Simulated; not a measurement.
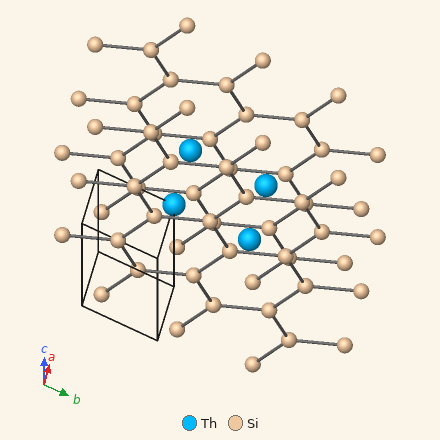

The compound is ThSi2 (space group P6/mmm, No. 191), taken as the geometry relaxed at fixed volume with the program, DFT PBE, scalar-relativistic, plane waves, PAW.

Bonds are taken as Si–Si below 2.7 Å; Th is left out of the net, as the electropositive filling of the structure. Simplification: prune 0- and 1-connected atoms, fold 2-connected ones into links.

What kind of net remains, and which atoms are its nodes?

Answer. A uninodal 3-connected, two-periodic (layers) net: Si is a 3-connected node.

Does the net have a name?

Answer. It is the hcb net, known from graphene.

How do the layers lie?

Answer. The layers lie parallel to (001).

Give the first ten terms of the coordination sequence (nodes one, two, three … edges away).

Answer. Si: 3, 6, 9, 12, 15, 18, 21, 24, 27, 30.

Give the point symbol of each node (shortest cycle at each angle).

Answer. Si: 6³.

The PBE fixed-volume relaxation behind this (3 atoms in its input) took 8.2 s of wall time on 2 threads (processor not recorded). The program was a development build.
